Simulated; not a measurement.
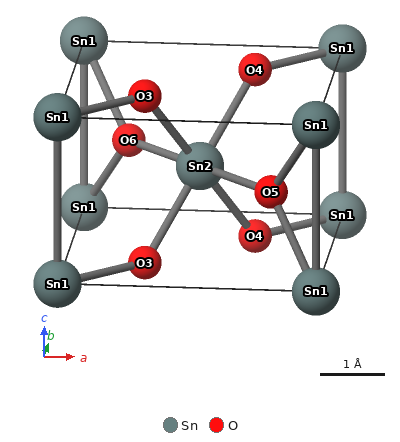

Figure 1. The input geometry (ball-and-stick view of the cell of the calculation, seen at an oblique angle; atoms are numbered from 1 in the order of the input). An atom can appear more than once, as a periodic image.

**Geometry relaxation of SnO2 (part 1 of 3)**

- system: SnO2 (P4₂/mnm, 6 atoms in the cell)
- method: DFT, PBE, plane waves, PAW, no spin polarisation

Some settings of this run were made unusual or wrong on purpose. Figures and captions count atoms from 1; the log counts them from 0 in places.

### Input file
```yaml
crystal:
  lattice:
    - [4.1160114979, 0.0, 0.0]
    - [0.0, 4.1160114979, 0.0]
    - [0.0, 0.0, 2.7612915957]
  atoms:
    - { symbol: Sn, position: [0.0, 0.0, 0.0] }
    - { symbol: Sn, position: [0.5, 0.5, 0.5] }
    - { symbol: O, position: [0.3065726999, 0.3065726999, 0.0] }
    - { symbol: O, position: [0.6934273001, 0.6934273001, 0.0] }
    - { symbol: O, position: [0.8065726999, 0.1934273001, 0.5] }
    - { symbol: O, position: [0.1934273001, 0.8065726999, 0.5] }
kpoints:
  mp_grid: { grid: [1, 1, 1] }
scf:
  occupations: { method: fermi_dirac, width: 0.05 }
  max_iter: 50
hamiltonian:
  xc: pbe
  pseudopotentials: { kind: paw }
output:
  forces: true
  stress: true
relax:
  f_tol: 0.005
  max_steps: 30
  cell: { stress_tol: 0.32, fix: [volume] }
```

Command:
```bash
dft run input.yaml --threads 2 --pin off --max-ram 5120MiB --backend cpu --events-out ev --progress --plain --runs-dir out
```

### Output
```
The last accepted step is kept in [file] (removed where the run ends without a failure and the disk answers)
Engine: dft, x86_64-unknown-linux-gnu
Pseudopotentials: kind: paw
Pseudopotential: Sn, paw, valence charge 14, recommended cutoff 420 eV (normal), Sn.paw
Pseudopotential: O, paw, valence charge 6, recommended cutoff 420 eV (normal), O.paw
Functional definition: PBE
  parameter kappa = 0.804
  parameter beta = 0.06672455060314922
  exchange = pbe_x(kappa = kappa, mu = beta*pi^2/3)
  correlation = pbe_c(beta = beta)
Crystal: 6 atoms, lattice volume = 46.781 Å³
Basis set: ecut = 420 eV, 929 PW (Γ), exchange–correlation on 60×60×40 points (8 copies of the dense FFT grid, shifted against one another)
Bands: 32, of which v1, the nominal top of the filled ones, is band 26 counted from 1 (25 counted from 0)
Symmetry: 16 space group operations
Space group: P42/mnm (ITA 136), of the structure as read, at distance tolerance 3.6e-5 Å
k-points: 1
Non-local potential: Sn, projectors of the file, l = 0: 2, l = 1: 2, l = 2: 2, l = 3: 2
Non-local potential: O, projectors of the file, l = 0: 2, l = 1: 2, l = 2: 1
PAW form: soft (Blöchl's): semilocal exchange-correlation on the pseudo side does not see the compensation charge
PAW one-centre angular grid: Sn, 590 points (default); XC on 64 Gauss nodes
PAW one-centre angular grid: O, 110 points (default); XC on 64 Gauss nodes
Initial density: superposition of atomic densities (neutral atoms: chi_scale 0, normalization atom), corrected by the library's trained network
Initial wavefunctions: pseudopotential atomic-orbital guess
Functional: x = pbe(κ = 0.804, μ = 0.2195149727645171), c = pbe(β = 0.06672455060314922)
SCF iter   1: F=—  HF=-14293.214806 eV  |F-HF|=—  |Δ(HF+E_count)|=         —  Δρ=6.77e-2  dr2=9.70e-1  ethr=1.77e-3  ⟨swp⟩=9.0  Hψ=165  notcnv=0
preconditioner: auto → Resta (q_TF=auto, 2.777 Å⁻¹)  ε∞=4.0  [insulator: Δε(μ)=7.185 eV  Ē_g=22.438 eV  σ=0.050 eV  W_gap=1.00  n_scr=18 (ndim 8)  ℏωp=39.1 eV  f_vac=0.000  D(μ)=0.00/eV (n_scr^D=0)  ε∞_Penn≈4.0]
SCF iter   2: F=—  HF=-14292.939499 eV  |F-HF|=—  |Δ(HF+E_count)|=   2.75e-1  Δρ=3.12e-2  dr2=1.41e-1  ethr=1.77e-3  ⟨swp⟩=2.0  Hψ=51  notcnv=0  defer=2
SCF iter   3: F=—  HF=-14292.940167 eV  |F-HF|=—  |Δ(HF+E_count)|=   6.68e-4  Δρ=9.40e-3  dr2=1.46e-2  ethr=2.71e-4  ⟨swp⟩=2.0  Hψ=43  notcnv=0  defer=2
SCF iter   4: F=—  HF=-14292.948702 eV  |F-HF|=—  |Δ(HF+E_count)|=   8.53e-3  Δρ=1.21e-3  dr2=4.62e-4  ethr=2.82e-5  ⟨swp⟩=2.0  Hψ=59  notcnv=0  defer=2
SCF iter   5: F=—  HF=-14292.949189 eV  |F-HF|=—  |Δ(HF+E_count)|=   4.87e-4  Δρ=2.32e-4  dr2=1.32e-5  ethr=8.88e-7  ⟨swp⟩=2.0  Hψ=59  notcnv=0  defer=2
SCF iter   6: F=—  HF=-14292.948900 eV  |F-HF|=—  |Δ(HF+E_count)|=   2.89e-4  Δρ=4.19e-5  dr2=4.32e-7  ethr=2.53e-8  ⟨swp⟩=3.0  Hψ=57  notcnv=0  defer=2
SCF iter   7: F=-14292.948900 eV  HF=-14292.948900 eV  |F-HF|=1.10e-8  |Δ(HF+E_count)|=   2.67e-7  Δρ=8.11e-6  dr2=2.37e-8  ethr=1.92e-10  ⟨swp⟩=6.0  Hψ=129  notcnv=0
SCF 1 converged in 7 iterations: F = -14292.948900 eV  dr2 = 2.37e-8
  greatest PAW one-centre occupation: 1.001 electrons in one spin orbital (limit 2), on the Sn atom at site 0 (counted from 0), in its partial waves of l = 2
relax step   1: F+E_penalty+E_count = -14292.94890039 eV  Δ(F+E_penalty+E_count) = +0.000e0 eV  max|allowed force component| = 1.691e0 eV/Å  Δτ_max = 0.0000 Å  P = +265.645 GPa  Ω = 46.781 Å³  fix = [volume]  reactions: volume +265.645 GPa  (7 SCF iters, dr2 threshold 1.00e-7 eV, accepted)
Basis set: ecut = 420 eV, 913 PW (Γ), exchange–correlation on 60×60×40 points (8 copies of the dense FFT grid, shifted against one another)
Initial density: handed on by an earlier stage of this run
Initial wavefunctions: those handed on with the density
iter 1 solved again at ethr=3.44e-5 eV; its pass at ethr=3.10e-3 eV (dr2=1.79e-2 eV) is discarded
SCF iter   1: F=—  HF=-14293.104253 eV  |F-HF|=—  |Δ(HF+E_count)|=         —  Δρ=8.11e-3  dr2=1.78e-2  ethr=3.44e-5  ⟨swp⟩=3.0  Hψ=171  notcnv=0
preconditioner: auto → Resta (q_TF=auto, 2.777 Å⁻¹)  ε∞=4.1  [insulator: Δε(μ)=7.003 eV  Ē_g=22.165 eV  σ=0.050 eV  W_gap=1.00  n_scr=18 (ndim 8)  ℏωp=39.1 eV  f_vac=0.000  D(μ)=0.00/eV (n_scr^D=0)  ε∞_Penn≈4.1]
SCF iter   2: F=—  HF=-14293.098438 eV  |F-HF|=—  |Δ(HF+E_count)|=   5.82e-3  Δρ=3.67e-3  dr2=3.95e-3  ethr=3.43e-5  ⟨swp⟩=3.0  Hψ=46  notcnv=0
SCF iter   3: F=—  HF=-14293.096927 eV  |F-HF|=—  |Δ(HF+E_count)|=   1.51e-3  Δρ=5.55e-4  dr2=5.57e-5  ethr=7.60e-6  ⟨swp⟩=2.0  Hψ=45  notcnv=0
SCF iter   4: F=—  HF=-14293.096521 eV  |F-HF|=—  |Δ(HF+E_count)|=   4.06e-4  Δρ=1.45e-4  dr2=5.67e-6  ethr=1.07e-7  ⟨swp⟩=3.0  Hψ=59  notcnv=0
SCF iter   5: F=-14293.096519 eV  HF=-14293.096519 eV  |F-HF|=1.09e-7  |Δ(HF+E_count)|=   1.73e-6  Δρ=2.73e-5  dr2=2.18e-7  ethr=1.15e-9  ⟨swp⟩=6.0  Hψ=137  notcnv=0
SCF 2 converged in 5 iterations: F = -14293.096519 eV  dr2 = 2.18e-7
  greatest PAW one-centre occupation: 1.001 electrons in one spin orbital (limit 2), on the Sn atom at site 1 (counted from 0), in its partial waves of l = 2
relax step   2: F+E_penalty+E_count = -14293.09651935 eV  Δ(F+E_penalty+E_count) = -1.476e-1 eV  max|allowed force component| = 5.843e-2 eV/Å  Δτ_max = 0.0180 Å  P = +263.328 GPa  Ω = 46.781 Å³  fix = [volume]  reactions: volume +263.328 GPa  (5 SCF iters, dr2 threshold 6.00e-7 eV, accepted)
iter 1 solved again at ethr=4.13e-6 eV; its pass at ethr=3.10e-3 eV (dr2=2.15e-3 eV) is discarded
SCF iter   1: F=—  HF=-14293.132744 eV  |F-HF|=—  |Δ(HF+E_count)|=         —  Δρ=3.63e-3  dr2=2.03e-3  ethr=4.13e-6  ⟨swp⟩=2.0  Hψ=184  notcnv=0
preconditioner: auto → Resta (q_TF=auto, 2.777 Å⁻¹)  ε∞=4.2  [insulator: Δε(μ)=6.975 eV  Ē_g=22.038 eV  σ=0.050 eV  W_gap=1.00  n_scr=18 (ndim 8)  ℏωp=39.1 eV  f_vac=0.000  D(μ)=0.00/eV (n_scr^D=0)  ε∞_Penn≈4.2]
SCF iter   2: F=—  HF=-14293.132292 eV  |F-HF|=—  |Δ(HF+E_count)|=   4.51e-4  Δρ=1.95e-3  dr2=6.22e-4  ethr=3.90e-6  ⟨swp⟩=1.0  Hψ=32  notcnv=0
SCF iter   3: F=—  HF=-14293.132154 eV  |F-HF|=—  |Δ(HF+E_count)|=   1.38e-4  Δρ=1.82e-4  dr2=4.72e-6  ethr=1.20e-6  ⟨swp⟩=2.0  Hψ=56  notcnv=0
SCF iter   4: F=—  HF=-14293.131780 eV  |F-HF|=—  |Δ(HF+E_count)|=   3.74e-4  Δρ=4.01e-5  dr2=4.60e-7  ethr=1.15e-9  ⟨swp⟩=6.0  Hψ=136  notcnv=0
SCF iter   5: F=-14293.131780 eV  HF=-14293.131780 eV  |F-HF|=7.33e-10  |Δ(HF+E_count)|=   1.80e-7  Δρ=1.10e-5  dr2=2.71e-8  ethr=8.84e-10  ⟨swp⟩=3.0  Hψ=121  notcnv=0
SCF 3 converged in 5 iterations: F = -14293.131780 eV  dr2 = 2.71e-8
  greatest PAW one-centre occupation: 1.000 electrons in one spin orbital (limit 2), on the Sn atom at site 1 (counted from 0), in its partial waves of l = 2
relax step   3: F+E_penalty+E_count = -14293.13178028 eV  Δ(F+E_penalty+E_count) = -3.526e-2 eV  max|allowed force component| = 2.528e-1 eV/Å  Δτ_max = 0.0023 Å  P = +262.966 GPa  Ω = 46.781 Å³  energy of the carried Pulay correction = +1.834e-16 eV  fix = [volume]  reactions: volume +262.966 GPa  (5 SCF iters, dr2 threshold 6.00e-7 eV, accepted)
Basis set: ecut = 420 eV, 905 PW (Γ), exchange–correlation on 60×60×40 points (8 copies of the dense FFT grid, shifted against one another)
iter 1 solved again at ethr=1.18e-4 eV; its pass at ethr=3.10e-3 eV (dr2=6.13e-2 eV) is discarded
SCF iter   1: F=—  HF=-14293.339469 eV  |F-HF|=—  |Δ(HF+E_count)|=         —  Δρ=1.79e-2  dr2=6.13e-2  ethr=1.18e-4  ⟨swp⟩=2.0  Hψ=179  notcnv=0
preconditioner: auto → Resta (q_TF=auto, 2.777 Å⁻¹)  ε∞=4.3  [insulator: Δε(μ)=6.828 eV  Ē_g=21.512 eV  σ=0.050 eV  W_gap=1.00  n_scr=18 (ndim 8)  ℏωp=39.1 eV  f_vac=0.001  D(μ)=0.00/eV (n_scr^D=0)  ε∞_Penn≈4.3]
SCF iter   2: F=—  HF=-14293.323080 eV  |F-HF|=—  |Δ(HF+E_count)|=   1.64e-2  Δρ=8.98e-3  dr2=1.59e-2  ethr=1.18e-4  ⟨swp⟩=2.0  Hψ=43  notcnv=0
SCF iter   3: F=—  HF=-14293.319109 eV  |F-HF|=—  |Δ(HF+E_count)|=   3.97e-3  Δρ=1.17e-3  dr2=3.13e-4  ethr=3.05e-5  ⟨swp⟩=2.0  Hψ=53  notcnv=0
SCF iter   4: F=—  HF=-14293.319115 eV  |F-HF|=—  |Δ(HF+E_count)|=   6.38e-6  Δρ=3.31e-4  dr2=2.33e-5  ethr=6.03e-7  ⟨swp⟩=3.0  Hψ=70  notcnv=0
SCF iter   5: F=—  HF=-14293.319129 eV  |F-HF|=—  |Δ(HF+E_count)|=   1.35e-5  Δρ=6.07e-5  dr2=7.66e-7  ethr=4.48e-8  ⟨swp⟩=2.0  Hψ=45  notcnv=0
SCF iter   6: F=-14293.319129 eV  HF=-14293.319129 eV  |F-HF|=2.52e-9  |Δ(HF+E_count)|=   6.62e-7  Δρ=7.37e-6  dr2=1.63e-8  ethr=1.15e-9  ⟨swp⟩=6.0  Hψ=121  notcnv=0
SCF 4 converged in 6 iterations: F = -14293.319129 eV  dr2 = 1.63e-8
relax step   4: F+E_penalty+E_count = -14293.31912948 eV  Δ(F+E_penalty+E_count) = -1.873e-1 eV  max|allowed force component| = 8.880e-1 eV/Å  Δτ_max = 0.0241 Å  P = +259.995 GPa  Ω = 46.781 Å³  energy of the carried Pulay correction = -9.169e-17 eV  fix = [volume]  reactions: volume +259.995 GPa  (6 SCF iters, dr2 threshold 6.00e-7 eV, accepted)
Basis set: ecut = 420 eV, 907 PW (Γ), exchange–correlation on 60×60×40 points (8 copies of the dense FFT grid, shifted against one another)
iter 1 solved again at ethr=1.57e-4 eV; its pass at ethr=3.10e-3 eV (dr2=8.18e-2 eV) is discarded
SCF iter   1: F=—  HF=-14293.575713 eV  |F-HF|=—  |Δ(HF+E_count)|=         —  Δρ=1.89e-2  dr2=8.16e-2  ethr=1.57e-4  ⟨swp⟩=2.0  Hψ=179  notcnv=0
preconditioner: auto → Resta (q_TF=auto, 2.777 Å⁻¹)  ε∞=4.4  [insulator: Δε(μ)=6.589 eV  Ē_g=21.082 eV  σ=0.050 eV  W_gap=1.00  n_scr=18 (ndim 8)  ℏωp=39.1 eV  f_vac=0.000  D(μ)=0.00/eV (n_scr^D=0)  ε∞_Penn≈4.4]
SCF iter   2: F=—  HF=-14293.551774 eV  |F-HF|=—  |Δ(HF+E_count)|=   2.39e-2  Δρ=8.73e-3  dr2=1.77e-2  ethr=1.57e-4  ⟨swp⟩=2.0  Hψ=48  notcnv=0
SCF iter   3: F=—  HF=-14293.547099 eV  |F-HF|=—  |Δ(HF+E_count)|=   4.67e-3  Δρ=1.73e-3  dr2=7.42e-4  ethr=3.40e-5  ⟨swp⟩=2.0  Hψ=51  notcnv=0
SCF iter   4: F=—  HF=-14293.547138 eV  |F-HF|=—  |Δ(HF+E_count)|=   3.81e-5  Δρ=4.82e-4  dr2=4.68e-5  ethr=1.43e-6  ⟨swp⟩=3.0  Hψ=67  notcnv=0
SCF iter   5: F=—  HF=-14293.547518 eV  |F-HF|=—  |Δ(HF+E_count)|=   3.80e-4  Δρ=7.37e-5  dr2=9.62e-7  ethr=9.00e-8  ⟨swp⟩=2.0  Hψ=42  notcnv=0
SCF iter   6: F=-14293.547519 eV  HF=-14293.547519 eV  |F-HF|=2.04e-8  |Δ(HF+E_count)|=   1.30e-6  Δρ=1.15e-5  dr2=4.00e-8  ethr=1.15e-9  ⟨swp⟩=6.0  Hψ=116  notcnv=0
SCF 5 converged in 6 iterations: F = -14293.547519 eV  dr2 = 4.00e-8
  greatest PAW one-centre occupation: 1.000 electrons in one spin orbital (limit 2), on the Sn atom at site 0 (counted from 0), in its partial waves of l = 2
relax step   5: F+E_penalty+E_count = -14293.54751928 eV  Δ(F+E_penalty+E_count) = -2.284e-1 eV  max|allowed force component| = 1.244e0 eV/Å  Δτ_max = 0.0294 Å  P = +253.523 GPa  Ω = 46.781 Å³  energy of the carried Pulay correction = -3.667e-16 eV  fix = [volume]  reactions: volume +253.523 GPa  (6 SCF iters, dr2 threshold 6.00e-7 eV, accepted)
Basis set: ecut = 420 eV, 931 PW (Γ), exchange–correlation on 60×60×40 points (8 copies of the dense FFT grid, shifted against one another)
iter 1 solved again at ethr=2.62e-4 eV; its pass at ethr=3.10e-3 eV (dr2=1.36e-1 eV) is discarded
SCF iter   1: F=—  HF=-14293.794654 eV  |F-HF|=—  |Δ(HF+E_count)|=         —  Δρ=2.33e-2  dr2=1.37e-1  ethr=2.62e-4  ⟨swp⟩=2.0  Hψ=176  notcnv=0
preconditioner: auto → Resta (q_TF=auto, 2.777 Å⁻¹)  ε∞=4.6  [insulator: Δε(μ)=6.235 eV  Ē_g=20.560 eV  σ=0.050 eV  W_gap=1.00  n_scr=18 (ndim 8)  ℏωp=39.1 eV  f_vac=0.000  D(μ)=0.00/eV (n_scr^D=0)  ε∞_Penn≈4.6]
SCF iter   2: F=—  HF=-14293.751524 eV  |F-HF|=—  |Δ(HF+E_count)|=   4.31e-2  Δρ=9.74e-3  dr2=2.50e-2  ethr=2.62e-4  ⟨swp⟩=2.0  Hψ=48  notcnv=0
SCF iter   3: F=—  HF=-14293.744173 eV  |F-HF|=—  |Δ(HF+E_count)|=   7.35e-3  Δρ=2.27e-3  dr2=1.41e-3  ethr=4.82e-5  ⟨swp⟩=2.0  Hψ=50  notcnv=0
SCF iter   4: F=—  HF=-14293.744276 eV  |F-HF|=—  |Δ(HF+E_count)|=   1.02e-4  Δρ=7.23e-4  dr2=1.06e-4  ethr=2.71e-6  ⟨swp⟩=2.0  Hψ=46  notcnv=0
SCF iter   5: F=—  HF=-14293.744920 eV  |F-HF|=—  |Δ(HF+E_count)|=   6.44e-4  Δρ=1.03e-4  dr2=2.34e-6  ethr=2.04e-7  ⟨swp⟩=3.0  Hψ=58  notcnv=0
SCF iter   6: F=-14293.744921 eV  HF=-14293.744921 eV  |F-HF|=1.49e-7  |Δ(HF+E_count)|=   1.77e-6  Δρ=2.24e-5  dr2=1.53e-7  ethr=1.15e-9  ⟨swp⟩=6.0  Hψ=124  notcnv=0
SCF 6 converged in 6 iterations: F = -14293.744921 eV  dr2 = 1.53e-7
relax step   6: F+E_penalty+E_count = -14293.74492146 eV  Δ(F+E_penalty+E_count) = -1.974e-1 eV  max|allowed force component| = 4.593e-1 eV/Å  Δτ_max = 0.0431 Å  P = +242.840 GPa  Ω = 46.781 Å³  fix = [volume]  reactions: volume +242.840 GPa  (6 SCF iters, dr2 threshold 6.00e-7 eV, accepted)
iter 1 solved again at ethr=7.73e-6 eV; its pass at ethr=3.10e-3 eV (dr2=4.02e-3 eV) is discarded
```

Timing: the run behind this (6 atoms in its input) took 8.8 s of wall time on 2 threads of Intel Xeon at 2.5 GHz (Skylake/Cascade Lake), with a peak memory of 0.3 GiB. The host was shared, so the time is rough. The program was a development build.
